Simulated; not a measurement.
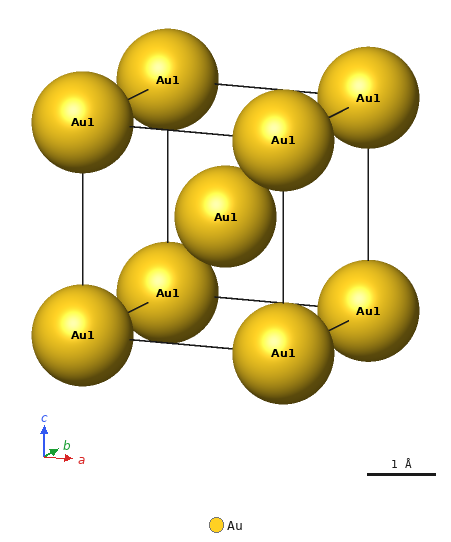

Fig. 1: The starting structure (spheres-only view of the cell 2 times as large as that of the calculation, set on its symmetry axes, seen slightly off an axis; atoms are numbered from 1 in the order of the input). An atom can appear more than once, as a periodic image.

Run report: Au, geometry relaxation

Au (1 atom in the cell), computed with DFT, PBEsol, PAW with the program's default frozen-core files, scalar-relativistic, no spin polarisation.

The structure was built on a prototype by a generator; it need not be a known phase. It belongs to a series of runs on one base structure; here: cell relaxed at zero pressure. Figures and captions count atoms from 1; the log counts them from 0 in places.

### Input
```yaml
crystal:
  lattice:
    - [-1.6196470806, 1.6196470806, 1.6196470806]
    - [1.6196470806, -1.6196470806, 1.6196470806]
    - [1.6196470806, 1.6196470806, -1.6196470806]
  atoms:
    - { symbol: Au, position: [0.0, 0.0, 0.0] }
kpoints:
  mp_grid: { grid: [18, 18, 18] }
scf:
  occupations: { method: fermi_dirac, width: 0.1 }
hamiltonian:
  xc: pbesol
  pseudopotentials: { kind: paw }
output:
  forces: true
  stress: true
relax:
  f_tol: 0.005
  max_steps: 40
  cell: {}
```

Run on 1 thread of Intel Xeon @ 2.50GHz (Skylake/Cascade Lake), 64 GiB of memory available, shared host.

Command:
```bash
dft run input.yaml --threads 1 --pin off --max-ram 2048MiB --backend cpu --events-out ev --progress --plain --runs-dir out
```

### What the program printed
```
Engine: dft, x86_64-unknown-linux-gnu
Pseudopotentials: kind: paw
Pseudopotential: Au, paw, valence charge 19, recommended cutoff 420 eV (normal), Au.paw
Functional definition: PBEsol
  exchange = pbesol_x
  correlation = pbesol_c
Crystal: 1 atoms, lattice volume = 16.995 Å³
Basis set: ecut = 420 eV, 321 PW (Γ), exchange–correlation on 40×40×40 points (8 copies of the dense FFT grid, shifted against one another)
Bands: 14, of which v1, the nominal top of the filled ones, is band 10 counted from 1 (9 counted from 0)
Symmetry: 48 space group operations
Space group: Im-3m (ITA 229), of the structure as read, at distance tolerance 2.6e-5 Å
k-points: 195 of 5832
Non-local potential: Au, projectors of the file, l = 0: 3, l = 1: 2, l = 2: 2, l = 3: 1
PAW form: soft (Blöchl's): semilocal exchange-correlation on the pseudo side does not see the compensation charge
PAW frozen core: Au, regenerated for the run's functional, and the local potential with it (the file was generated under x = pbe(κ = 0.804, μ = 0.2195149727645171), c = pbe(β = 0.06672455060314922))
PAW one-centre angular grid: Au, 590 points (default); XC on 64 Gauss nodes
Initial density: superposition of atomic densities (neutral atoms: chi_scale 0, normalization atom), corrected by the library's trained network
Initial wavefunctions: pseudopotential atomic-orbital guess
Functional: x = pbesol(κ = 0.804, μ = 0.12345679012345678), c = pbesol(β = 0.046)
SCF iter   1: F=—  HF=-13007.085525 eV  |F-HF|=—  |Δ(HF+E_count)|=         —  Δρ=6.76e-3  dr2=7.00e-3  ethr=1.77e-3  ⟨swp⟩=4.4  Hψ=13655  notcnv=0
preconditioner: auto → Kerker (q_TF=auto, 2.779 Å⁻¹)  [metal: Δε(μ)=0.088 eV  Ē_g=16.194 eV  σ=0.100 eV  W_gap=0.22  n_scr=12 (ndim 8)  ℏωp=29.9 eV  f_vac=0.000  D(μ)=0.21/eV (n_scr^D=0)]
SCF iter   2: F=—  HF=-13007.083926 eV  |F-HF|=—  |Δ(HF+E_count)|=   1.60e-3  Δρ=2.92e-3  dr2=1.22e-3  ethr=3.68e-5  ⟨swp⟩=1.0  Hψ=4292  notcnv=0
SCF iter   3: F=—  HF=-13007.083580 eV  |F-HF|=—  |Δ(HF+E_count)|=   3.46e-4  Δρ=5.92e-4  dr2=2.63e-5  ethr=6.44e-6  ⟨swp⟩=2.1  Hψ=3533  notcnv=0
SCF iter   4: F=—  HF=-13007.083589 eV  |F-HF|=—  |Δ(HF+E_count)|=   9.00e-6  Δρ=7.85e-5  dr2=5.13e-7  ethr=1.38e-7  ⟨swp⟩=2.3  Hψ=3794  notcnv=0
iter 5 did not close the SCF: its close was put off for the readings that it lacked (scf_convergence_deferred on its scf_iter line)
SCF iter   5: F=-13007.083589 eV  HF=-13007.083589 eV  |F-HF|=4.21e-9  |Δ(HF+E_count)|=   9.79e-8  Δρ=1.37e-5  dr2=2.03e-8  ethr=2.70e-9  ⟨swp⟩=1.3  Hψ=2859  notcnv=0
SCF iter   6: F=-13007.083589 eV  HF=-13007.083589 eV  |F-HF|=2.24e-10  |Δ(HF+E_count)|=   5.71e-9  Δρ=2.65e-6  dr2=6.68e-10  ethr=1.07e-10  ⟨swp⟩=1.7  Hψ=8118  notcnv=0
SCF 1 converged in 6 iterations: F = -13007.083589 eV  dr2 = 6.68e-10
  greatest PAW one-centre occupation: 1.001 electrons in one spin orbital (limit 2), on the Au atom at site 0 (counted from 0), in its partial waves of l = 0
relax step   1: F+E_penalty+E_count = -13007.08358871 eV  Δ(F+E_penalty+E_count) = +0.000e0 eV  max|allowed force component| = 0.000e0 eV/Å  Δτ_max = 0.0000 Å  P = +0.539 GPa  Ω = 16.995 Å³  (6 SCF iters, dr2 threshold 1.00e-7 eV, accepted)
Crystal: 1 atoms, lattice volume = 17.140 Å³
Initial density: handed on by an earlier stage of this run
Initial wavefunctions: those handed on with the density
iter 1 solved again at ethr=2.08e-7 eV; its pass at ethr=3.10e-3 eV (dr2=3.95e-5 eV) is discarded
SCF iter   1: F=—  HF=-13007.083388 eV  |F-HF|=—  |Δ(HF+E_count)|=         —  Δρ=6.22e-4  dr2=6.51e-5  ethr=2.08e-7  ⟨swp⟩=2.0  Hψ=17840  notcnv=0
preconditioner: auto → Kerker (q_TF=auto, 2.776 Å⁻¹)  [metal: Δε(μ)=0.107 eV  Ē_g=16.151 eV  σ=0.100 eV  W_gap=0.26  n_scr=12 (ndim 8)  ℏωp=29.7 eV  f_vac=0.000  D(μ)=0.22/eV (n_scr^D=0)]
SCF iter   2: F=—  HF=-13007.083372 eV  |F-HF|=—  |Δ(HF+E_count)|=   1.55e-5  Δρ=3.33e-4  dr2=1.60e-5  ethr=2.08e-7  ⟨swp⟩=1.7  Hψ=3420  notcnv=0
SCF iter   3: F=—  HF=-13007.083368 eV  |F-HF|=—  |Δ(HF+E_count)|=   4.34e-6  Δρ=6.96e-5  dr2=4.67e-7  ethr=8.44e-8  ⟨swp⟩=2.0  Hψ=3707  notcnv=0
SCF iter   4: F=-13007.083368 eV  HF=-13007.083368 eV  |F-HF|=1.71e-9  |Δ(HF+E_count)|=   5.58e-8  Δρ=1.27e-5  dr2=1.25e-8  ethr=5.26e-10  ⟨swp⟩=4.0  Hψ=8730  notcnv=0
SCF 2 converged in 4 iterations: F = -13007.083368 eV  dr2 = 1.25e-8
relax step   2: F+E_penalty+E_count = -13007.08336798 eV  Δ(F+E_penalty+E_count) = +2.207e-4 eV  max|allowed force component| = 0.000e0 eV/Å  Δτ_max = 0.0000 Å  P = -0.918 GPa  Ω = 17.140 Å³  energy of the carried Pulay correction = -4.330e-5 eV  (4 SCF iters, dr2 threshold 1.00e-7 eV, rejected (line search))
Crystal: 1 atoms, lattice volume = 17.048 Å³
iter 1 solved again at ethr=9.15e-8 eV; its pass at ethr=3.10e-3 eV (dr2=1.74e-5 eV) is discarded
SCF iter   1: F=—  HF=-13007.083667 eV  |F-HF|=—  |Δ(HF+E_count)|=         —  Δρ=3.96e-4  dr2=2.61e-5  ethr=9.15e-8  ⟨swp⟩=2.0  Hψ=17596  notcnv=0
preconditioner: auto → Kerker (q_TF=auto, 2.778 Å⁻¹)  [metal: Δε(μ)=0.105 eV  Ē_g=16.201 eV  σ=0.100 eV  W_gap=0.25  n_scr=12 (ndim 8)  ℏωp=29.8 eV  f_vac=0.000  D(μ)=0.21/eV (n_scr^D=0)]
SCF iter   2: F=—  HF=-13007.083666 eV  |F-HF|=—  |Δ(HF+E_count)|=   4.20e-7  Δρ=2.09e-4  dr2=6.26e-6  ethr=9.15e-8  ⟨swp⟩=1.5  Hψ=3193  notcnv=0
SCF iter   3: F=—  HF=-13007.083659 eV  |F-HF|=—  |Δ(HF+E_count)|=   6.86e-6  Δρ=4.40e-5  dr2=1.84e-7  ethr=3.29e-8  ⟨swp⟩=2.1  Hψ=3710  notcnv=0
SCF iter   4: F=—  HF=-13007.083661 eV  |F-HF|=—  |Δ(HF+E_count)|=   1.34e-6  Δρ=8.01e-6  dr2=4.92e-9  ethr=9.69e-10  ⟨swp⟩=2.2  Hψ=3726  notcnv=0
SCF iter   5: F=—  HF=-13007.083661 eV  |F-HF|=—  |Δ(HF+E_count)|=   1.11e-9  Δρ=1.60e-6  dr2=4.13e-10  ethr=2.59e-11  ⟨swp⟩=2.6  Hψ=4563  notcnv=0
SCF iter   6: F=-13007.083661 eV  HF=-13007.083661 eV  |F-HF|=1.82e-12  |Δ(HF+E_count)|=  5.28e-11  Δρ=2.23e-7  dr2=4.63e-12  ethr=1.00e-12  ⟨swp⟩=3.9  Hψ=11846  notcnv=0
SCF 3 converged in 6 iterations: F = -13007.083661 eV  dr2 = 4.63e-12
relax step   3: F+E_penalty+E_count = -13007.08366083 eV  Δ(F+E_penalty+E_count) = -7.212e-5 eV  max|allowed force component| = 0.000e0 eV/Å  Δτ_max = 0.0000 Å  P = -0.007 GPa  Ω = 17.048 Å³  energy of the carried Pulay correction = -1.598e-5 eV  (6 SCF iters, accepted)
Initial wavefunctions: pseudopotential atomic-orbital guess (no wavefunctions were taken with the density)
iter 1 solved again at ethr=4.99e-10 eV; its pass at ethr=3.10e-3 eV (dr2=9.48e-8 eV) is discarded
SCF iter   1: F=—  HF=-13007.083678 eV  |F-HF|=—  |Δ(HF+E_count)|=         —  Δρ=7.58e-6  dr2=1.64e-9  ethr=4.99e-10  ⟨swp⟩=4.1  Hψ=23232  notcnv=0
preconditioner: auto → Kerker (q_TF=auto, 2.778 Å⁻¹)  [metal: Δε(μ)=0.106 eV  Ē_g=16.203 eV  σ=0.100 eV  W_gap=0.26  n_scr=12 (ndim 8)  ℏωp=29.8 eV  f_vac=0.000  D(μ)=0.21/eV (n_scr^D=0)]
SCF iter   2: F=—  HF=-13007.083678 eV  |F-HF|=—  |Δ(HF+E_count)|=   2.07e-7  Δρ=3.93e-6  dr2=4.02e-10  ethr=8.65e-12  ⟨swp⟩=2.4  Hψ=4672  notcnv=0
SCF iter   3: F=-13007.083678 eV  HF=-13007.083678 eV  |F-HF|=9.09e-12  |Δ(HF+E_count)|=  1.22e-10  Δρ=4.60e-7  dr2=5.64e-12  ethr=1.00e-12  ⟨swp⟩=3.7  Hψ=11389  notcnv=0
SCF 4 converged in 3 iterations: F = -13007.083678 eV  dr2 = 5.64e-12
relax step   4: F+E_penalty+E_count = -13007.08367797 eV  Δ(F+E_penalty+E_count) = -1.714e-5 eV  max|allowed force component| = 0.000e0 eV/Å  Δτ_max = 0.0000 Å  P = -0.008 GPa  Ω = 17.048 Å³  stress off target by 8.15e-3 GPa  SCF on the basis re-selected at this cell (its energy is not comparable with the rows above)  (3 SCF iters)
```

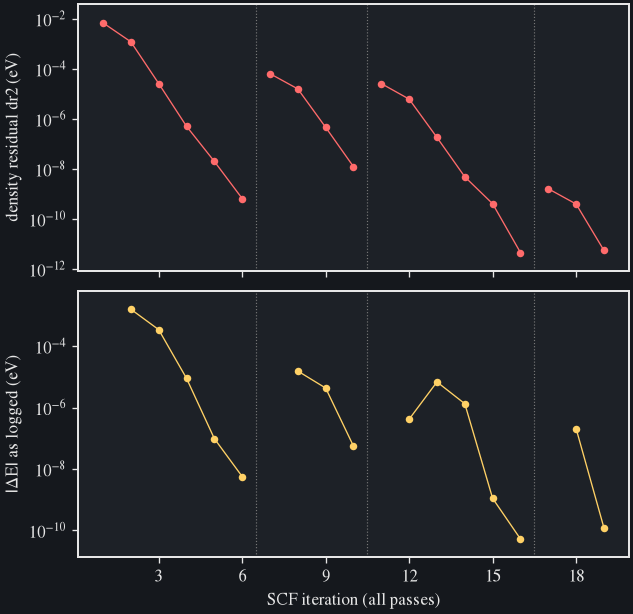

Fig. 2: Convergence of the self-consistent field: density residual dr2 and size of the energy change against the SCF iteration. The dotted lines part the SCF passes of the relaxation: geometry steps, rejected trials and re-solves on a re-selected basis. The passes take 6, 4, 6 and 3 iterations.

```
basis re-selected at this cell: Δ(F+E_penalty+E_count) = -1.714e-5 eV, ΔP = -0.001 GPa vs the last step (what re-selecting the basis moved, of the pressure what is left beyond the Pulay correction that the steps carried, after the strain that the cell walked since its last selection, with what the two solves' SCF thresholds leave and, on support functions, any second-order correction that the steps lacked; it is no measure of the basis error at this ecutwfc). This SCF's stress stands 8.15e-3 GPa from its target on what of the cell is left free (relax.cell.stress_tol is 5.00e-2 GPa) and its largest allowed force component is 0.00e0 eV/Å (relax.f_tol is 5.00e-3 eV/Å): within both
SCF converged after 3 iterations
Free energy (F): -13007.083678 eV
Harris-Foulkes:  -13007.083678 eV  (|F-HF|=9.09e-12)
Internal energy: -13007.076000 eV  (E = F + TS)
E sigma→0 (E₀):  -13007.079839 eV
Entropy (-TS):   -0.007678 eV (-7.678 meV/atom)
Fermi energy:    20.457591 eV
--- Per-component energies (eV) ---
  E_band       = -210.965892
  E_kinetic    = 604.691291
  E_local      = -1705.606874  (includes V_loc(G=0)·N_el)
  E_nonlocal   = 77.487751
  E_hartree    = 725.336839
  E_xc         = -226.649381
  E_vxc        = -274.697486  (∫ρ·V_xc dr)
  E_paw        = -9565.651126  (= ΣΔE_a)
  E_vpaw       = -363.515613  (= ΣTr[D̂ρ^β])
  E_aug_tail   = 0.001390  (compensation charges beyond the density's cutoff)
  E_ewald      = -2916.995368
  E_core_change = 0.309479  (= ΣΔE_core)
  E_smearing   = -0.007678  (= −TS)
  E_closure    = -0.000000  (closes the sum)
  Σ components = -13007.083678   (vs F -13007.083678, Δ=0.00e0)
--- Forces (eV/Å), atoms counted from 1 ---
  atom   1  Au     0.00000000    -0.00000000     0.00000000
  max |Σ_I F_I| component: 4.34e-30 eV/Å
--- Stress (GPa, compression-positive) ---
       -0.008145       0.000000      -0.000000
        0.000000      -0.008145      -0.000000
       -0.000000      -0.000000      -0.008145
  P = ⅓ Tr σ = -0.0081 GPa (-0.081 kbar)
--- Relaxed structure (3 steps of the walk, 2 accepted, 1 SCFs on fresh bases) ---
  F+E_penalty+E_count = -13007.08367797 eV   max|allowed force component| = 0.000e0 eV/Å   (the final SCF, on the basis selected at the relaxed cell)
  cell:  # Å, volume = 17.0482 Å³
    - [-1.6213365997437719, 1.6213365997437719, 1.6213365997437719]
    - [1.6213365997437719, -1.6213365997437719, 1.6213365997437719]
    - [1.6213365997437719, 1.6213365997437719, -1.6213365997437719]
  atoms:
    - { symbol: Au, position: [0.0, 0.0, 0.0] }
```

### Trajectory as extended XYZ (Å, eV, eV/Å), 4 frames, from step=1 to step=4
```
1
Lattice="-1.6196 1.6196 1.6196 1.6196 -1.6196 1.6196 1.6196 1.6196 -1.6196" Properties=species:S:1:pos:R:3:forces:R:3 step=1 energy=-13007.08359 pressure_GPa=0.54
Au    0.0000    0.0000    0.0000    0.0000   0.0000   0.0000
1
Lattice="-1.6242 1.6242 1.6242 1.6242 -1.6242 1.6242 1.6242 1.6242 -1.6242" Properties=species:S:1:pos:R:3:forces:R:3 step=2 energy=-13007.08337 pressure_GPa=-0.92 accepted=F
Au    0.0000    0.0000    0.0000    0.0000   0.0000   0.0000
1
Lattice="-1.6213 1.6213 1.6213 1.6213 -1.6213 1.6213 1.6213 1.6213 -1.6213" Properties=species:S:1:pos:R:3:forces:R:3 step=3 energy=-13007.08366 pressure_GPa=-0.01
Au    0.0000    0.0000    0.0000    0.0000   0.0000   0.0000
1
Lattice="-1.6213 1.6213 1.6213 1.6213 -1.6213 1.6213 1.6213 1.6213 -1.6213" Properties=species:S:1:pos:R:3:forces:R:3 step=4 energy=-13007.08368 pressure_GPa=-0.01
Au    0.0000    0.0000    0.0000    0.0000   0.0000   0.0000
```

### Results in brief

| quantity | value |
| --- | --- |
| outcome | converged |
| space group (tolerance 0.01 Å) | Im-3m (229) |
| electrons treated | 19 |
| free energy | −13007.0837 eV |
| Fermi energy | 20.458 eV |
| pressure | −0.01 GPa |
| final volume | 17.05 Å³ |
| largest force (length of the vector) at the end | under 0.001 eV/Å |
| final cell | a = 2.808 Å, b = 2.808 Å, c = 2.808 Å, α = 109.47°, β = 109.47°, γ = 109.47° |
| wall time | 10 s |
| peak memory | 0.38 GiB |

### Remarks

Spin–orbit coupling is left out, which matters for Au.
